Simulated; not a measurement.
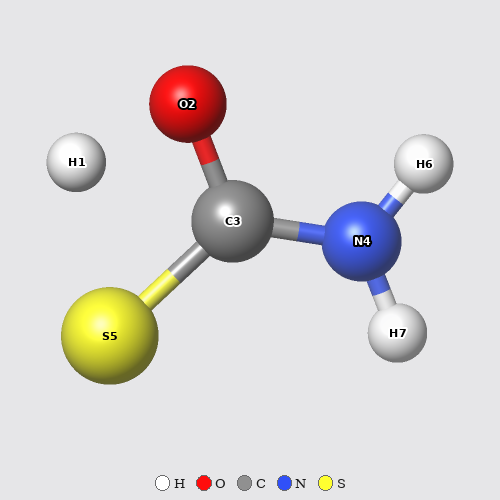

The system is the reacting system CH₃NOS (one molecule; an intramolecular 1,3-shift); the picture shows the reference structure. First axis: distance H1–S5 (bond that forms). Second axis: distance H1–O2 (bond that breaks). Relaxed at each point: all other coordinates. The grid has 9 × 9 points. Points are written as (first, second). Energies are in kcal/mol, from a guessed transition structure relaxed with its forming and breaking bonds held. The reference is spin-restricted, so regions where a bond is pulled apart into radicals lie too high. Method: RKS BHLYP-D4/def2-SVP.

Its coordinates:

```yaml
atoms:
  - { symbol: H, position_ang: [0.5526, -1.6219, -0.8806] }
  - { symbol: O, position_ang: [-0.0550, -1.3783, 0.2125] }
  - { symbol: C, position_ang: [0.0870, -0.1602, -0.1465] }
  - { symbol: N, position_ang: [-0.3743, 0.8176, 0.6193] }
  - { symbol: S, position_ang: [0.8935, -0.0270, -1.6342] }
  - { symbol: H, position_ang: [-0.8360, 0.5944, 1.4830] }
  - { symbol: H, position_ang: [-0.2678, 1.7754, 0.3464] }
```

Range: distance H1–S5 (bond that forms) from 1.224 to 3.024 Å; distance H1–O2 (bond that breaks) from 0.873 to 2.673 Å.

**What will the energy surface look like?**

The lowest grid point is at (1.358 Å, 2.673 Å), −31 kcal/mol from a guessed transition structure relaxed with its forming and breaking bonds held. There is a further well near (2.480 Å, 1.007 Å) (2.2 kcal/mol above the lowest at that grid point). The highest grid point, (1.224 Å, 0.873 Å), lies 168 kcal/mol above the lowest. On the interpolated surface the lowest path from the side where the first distance is long, (2.747 Å, 1.007 Å), to the side where the second distance is long, about (1.35 Å, 2.55 Å), has its top at about (1.62 Å, 1.33 Å), about 30 kcal/mol above the start and 33 kcal/mol above the end.

| second ↓, first → | 1.224 | 1.358 | 1.542 | 1.752 | 1.981 | 2.224 | 2.480 | 2.747 | 3.024 |
| --- | --- | --- | --- | --- | --- | --- | --- | --- | --- |
| 2.673 | −26 | −31 | −22 | −2 | 22 | 45 | 66 | 83 | 98 |
| 2.396 | −26 | −31 | −21 | −1 | 23 | 46 | 67 | 84 | 98 |
| 2.129 | −22 | −27 | −18 | 2 | 25 | 47 | 66 | 82 | 93 |
| 1.873 | −14 | −20 | −12 | 5 | 26 | 45 | 60 | 72 | 80 |
| 1.630 | −1 | −10 | −6 | 7 | 22 | 35 | 44 | 51 | 56 |
| 1.401 | 20 | 5 | 1 | 4 | 10 | 15 | 18 | 22 | 26 |
| 1.191 | 49 | 23 | 5 | −3 | −7 | −10 | −10 | −9 | −4 |
| 1.007 | 88 | 48 | 15 | −6 | −18 | −26 | −29 | −28 | −22 |
| 0.873 | 136 | 84 | 39 | 9 | −9 | −20 | −24 | −23 | −17 |

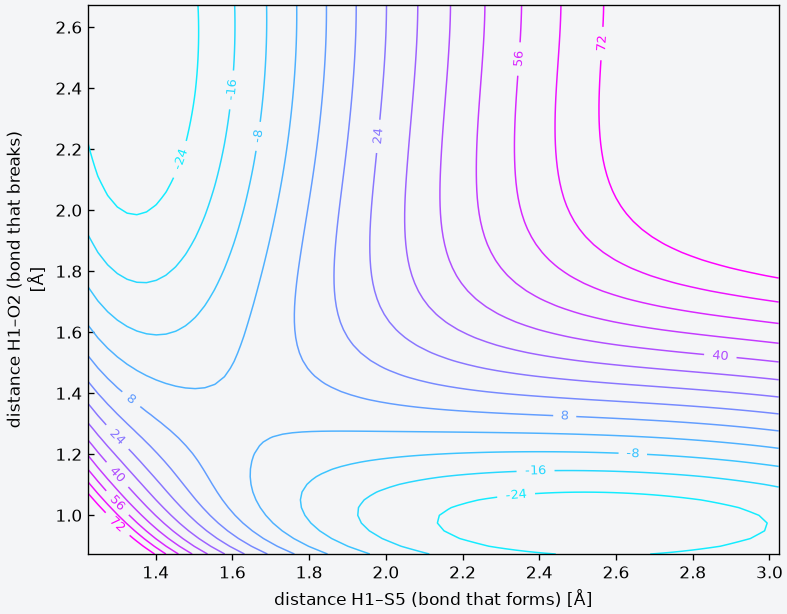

Drawn: contour lines labelled in kcal/mol (none above 72). Between grid points the surface is interpolated.

Each point was launched as `dft run input.yaml --threads 1 --pin off --max-ram 2560MiB --backend cpu --events-out ev --progress --plain --runs-dir out`. The whole map (81 points run) took 18 min on 1 thread of Intel(R) Xeon(R) Platinum 8488C (Sapphire Rapids), with other jobs on the host.
